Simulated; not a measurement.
A series of calculations on C$_{3}$H$_{5}$ClO

### Relaxation

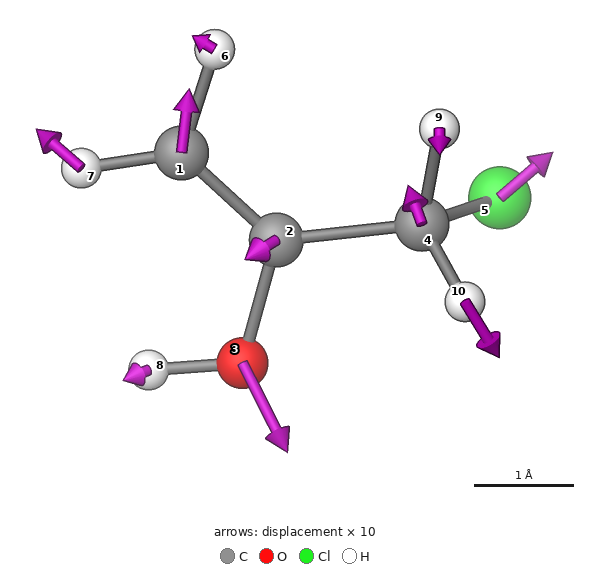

A relaxation of C$_{3}$H$_{5}$ClO. The starting structure is drawn; purple arrows show the displacements, 10 times their true length. The two geometries are superimposed by the best rigid fit.

The picture is a ball-and-stick view, seen at a tilt.

The run was meant to prepare an end point of a later path (hydrogen shift) calculation, from a guessed geometry; whether the relaxed structure still is that end point isn't judged here.

Computed with RKS PBE-D4/STO-3G.

Input file:
```yaml
crystal:
  periodic: [false, false, false]
  atoms:
    - { symbol: C, position_ang: [-0.3607, -0.4116, 1.2616] }
    - { symbol: C, position_ang: [0.1672, -0.2543, 0.0467] }
    - { symbol: O, position_ang: [0.9601, -1.2435, -0.4626] }
    - { symbol: C, position_ang: [0.0963, 0.968, -0.8403] }
    - { symbol: Cl, position_ang: [-1.1158, 0.6099, -2.1761] }
    - { symbol: H, position_ang: [-1.0488, 0.4354, 1.6393] }
    - { symbol: H, position_ang: [-0.2485, -1.2401, 1.8792] }
    - { symbol: H, position_ang: [1.0038, -1.9907, 0.1474] }
    - { symbol: H, position_ang: [-0.3577, 1.8367, -0.2406] }
    - { symbol: H, position_ang: [0.9871, 1.2391, -1.2515] }
basis:
  gaussian: { orbitals: STO-3G }
hamiltonian:
  xc: pbe
  dispersion: d4
relax:
  f_tol: 0.02
  max_steps: 50
```

Command:
```bash
dft run input.yaml --threads 1 --pin off --max-ram 2048MiB --backend cpu --events-out ev --progress --plain --runs-dir out
```

> Describe the change and its energy.

The largest move after the best rigid fit is that of O3, 0.11 Å. Largest moves by element: O 0.11 Å, H 0.07 Å, Cl 0.07 Å, C 0.07 Å. Near-neighbour distances that change, for instance: C4–H10 1.018 → 1.112 Å, O3–H8 0.966 → 1.037 Å, C1–H7 1.039 → 1.100 Å, C1–H6 1.155 → 1.098 Å. Bond angles that change, for instance: C2–O3–H8 110.6° → 102.1°, C1–C2–O3 118.9° → 126.2°, C1–C2–C4 127.7° → 122.9°. Over 6 geometry steps the energy falls by 77.1 kJ/mol. Largest force component: 5.1 eV/Å at the start, 0.016 eV/Å at the end.

Limits of the set-up: STO-3G is a minimal basis, so the numbers are rough.

### Relaxation

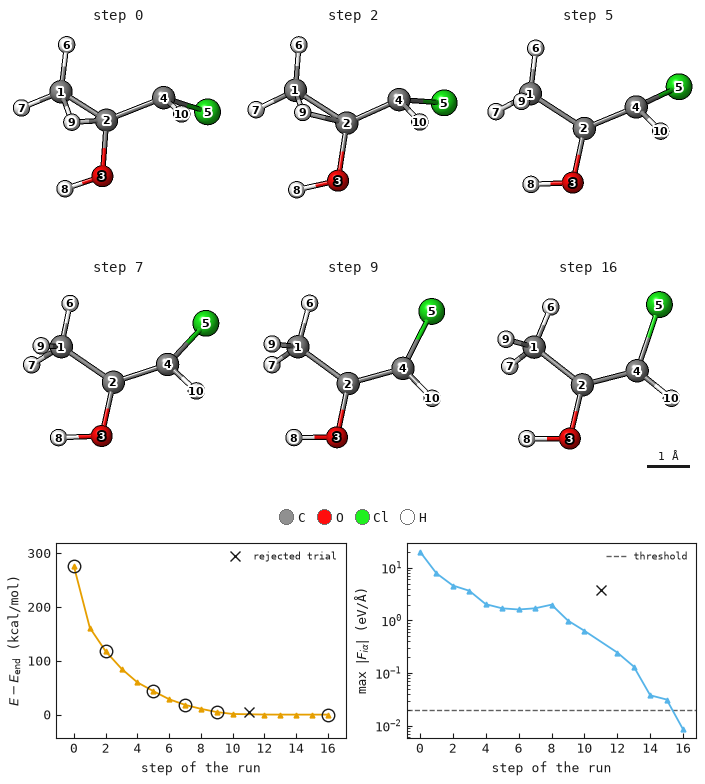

Frames of a relaxation of C₃H₅ClO, marked on the history of the run. A ball-and-stick model, seen at a tilt.

The run was meant to prepare an end point of a later path (hydrogen shift) calculation, from a guessed geometry; whether the relaxed structure still is that end point isn't judged here.

All numbers below come from RKS PBE-D4/STO-3G. Set-up: no spin polarisation; force threshold 0.02 eV/Å; at most 50 steps.

Describe the path.

The largest move after the best rigid fit is that of Cl5, 1.60 Å. Largest moves by element: Cl 1.60 Å, H 1.21 Å, C 0.58 Å, O 0.51 Å. Near-neighbour distances that change, for instance: C2–H9 0.946 → 2.190 Å, C1–C2 1.334 → 1.535 Å, C2–C4 1.512 → 1.366 Å, C4–H10 1.018 → 1.101 Å. Bonds break, among them: C2–H9 (0.95 → 2.19 Å). Bond angles that change, for instance: C2–C1–H9 44.5° → 110.8°, H6–C1–H9 138.1° → 108.8°, C2–C1–H7 126.3° → 110.8°. Over 15 accepted moves (16 points after the start) the energy falls by 275.4 kcal/mol. Largest force component: 20 eV/Å at the start, 0.0085 eV/Å at the end. The line search rejected the trial step at point 11 of the run, counted from 0. From step 0 to 2: H9 moves most (0.37 Å), energy −157.7 kcal/mol. From step 2 to 5: H9 moves most (0.47 Å), energy −74.0 kcal/mol. From step 5 to 7: Cl5 moves most (0.37 Å), energy −25.5 kcal/mol. From step 7 to 9: Cl5 moves most (0.39 Å), energy −13.4 kcal/mol. From step 9 to 16: Cl5 moves most (0.31 Å), energy −4.78 kcal/mol.

| step | E − E(0), kcal/mol | largest force component, eV/Å | note |
| --- | --- | --- | --- |
| 0 | 0.00 | 20.2946 |  |
| 1 | -113.91 | 7.8748 |  |
| 2 | -157.66 | 4.6085 |  |
| 3 | -190.15 | 3.6647 |  |
| 4 | -215.50 | 2.0381 |  |
| 5 | -231.62 | 1.6984 |  |
| 6 | -246.78 | 1.6154 |  |
| 7 | -257.16 | 1.7016 |  |
| 8 | -264.59 | 1.9930 |  |
| 9 | -270.58 | 0.9929 |  |
| 10 | -274.15 | 0.6361 |  |
| 11 | -270.03 | 3.8699 | rejected |
| 12 | -275.24 | 0.2454 |  |
| 13 | -275.32 | 0.1330 |  |
| 14 | -275.35 | 0.0379 |  |
| 15 | -275.35 | 0.0314 |  |
| 16 | -275.36 | 0.0085 |  |

Limits of the set-up: STO-3G is a minimal basis, so the numbers are rough.

### Path

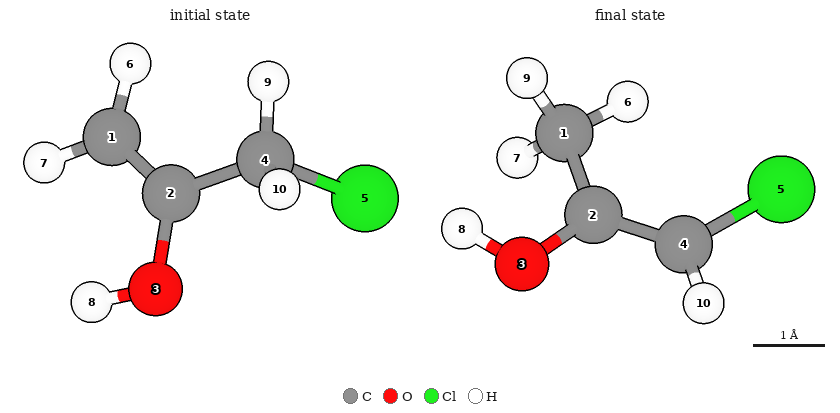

The two relaxed end points of a path for C₃H₅ClO. The picture is a ball-and-stick view, seen at a tilt.

These are results of RKS PBE-D4/STO-3G, not measurements.

Run with 5 movable images; climbing image; force threshold 0.03 eV/Å; iteration limit 60.

Start:
```xyz
10

C    -0.4144   -0.3788    1.2850
C     0.2014   -0.2681    0.0764
O     1.0472   -1.2329   -0.5224
C     0.0540    0.9632   -0.8219
Cl   -1.1631    0.6593   -2.2018
H    -1.0587    0.4255    1.6631
H    -0.2927   -1.2701    1.9185
H     1.0239   -2.0031    0.1714
H    -0.3297    1.8320   -0.2473
H     1.0151    1.2221   -1.3179
```

End:
```xyz
10

C    -0.4620   -0.0144    1.0481
C     0.3388   -0.1515   -0.2546
O     1.5118   -0.9622   -0.2475
C     0.0075    0.4513   -1.4347
Cl   -1.4452    1.5014   -1.5991
H    -1.3214    0.6597    0.8795
H    -0.8438   -1.0010    1.3821
H     1.5373   -1.2869    0.7358
H     0.1696    0.4084    1.8562
H     0.5906    0.3440   -2.3628
```

Predict the minimum-energy path and its barrier.

Answer. The highest point, image 3, lies 4.66 eV above the start and 4.74 eV above the end; the end is at −0.08 eV relative to the start. A hydrogen atom shifts from one atom to another. Breaking: C4–H9 (1.11 → 1.53 at the top → 3.30 Å). Forming: C1–H9 (2.69 → 1.45 at the top → 1.11 Å). The band converged in 29 iterations, with a climbing image at the top.

Energies of the converged images:

```csv
image,path (Å),E (eV)
0,0.00,0.000
1,0.86,0.030
2,1.72,0.677
3,2.58,4.659
4,3.52,0.458
5,4.47,-0.062
6,5.41,-0.082
```

The geometry at the top of the path:

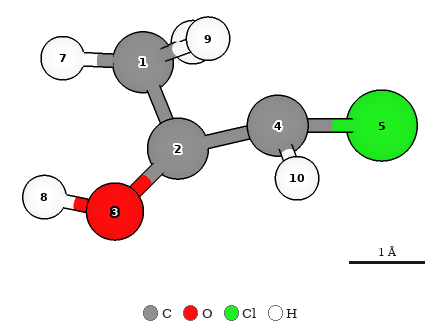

Limits of the set-up: STO-3G is a minimal basis, so the numbers are rough.

Wall-clock times: PBE-D4/STO-3G relaxation (2 runs, 10 atoms), 18 to 45 s each; PBE-D4/STO-3G vibrational analysis, 2.3 min; PBE-D4/STO-3G path search (10 atoms), 5.7 min. They ran on one thread of Intel Xeon Platinum 8259CL (Skylake/Cascade Lake). Each time covers all that its run computed. The hosts were shared, and the program was a development build.
